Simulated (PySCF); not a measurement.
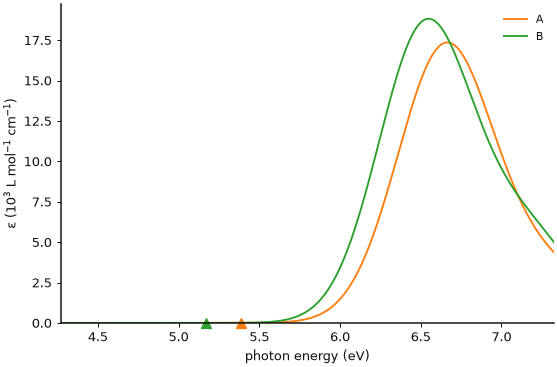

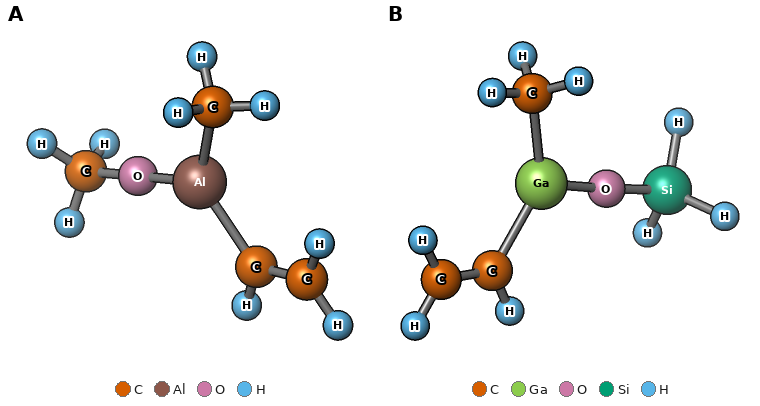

Related molecules: A is C₄H₉AlO, SMILES C=[CH][Al]([CH3])[O]C, singlet; B is C₃H₉GaOSi, SMILES C=[CH][Ga]([CH3])[O][SiH3], singlet. Vertical TDDFT absorption, ωB97X-D/def2-SVPD in PySCF, at a GFN2-xTB geometry (no frequency check); Gaussians of 1/e half-width 0.40 eV, triangles mark S1, and the range ends where the computed states of one molecule run out.

**How does the lowest singlet move?**

A: 5.38 eV (f = 0.000, mainly HOMO → LUMO (91 %)); B: 5.17 eV (f = 0.000, mainly HOMO → LUMO (93 %)). From A to B it shifts 0.22 eV to the red.

**And the brightest state of each within the range drawn?**

A: S4 at 6.71 eV, f = 0.20; B: S2 at 6.49 eV, f = 0.35.

Limits of at least one run: core orbitals are frozen in the response; one conformer of a flexible molecule; the tight-binding geometry is rougher than a DFT one and adds to the error.

Of two timed runs behind this (TDDFT wB97X-D/def2-SVPD; inputs of 15 atoms), the shorter needed 30 s of wall time and the longer 46 s, on one thread of Arm Neoverse V1. The hosts were shared with other jobs, which can slow a run.
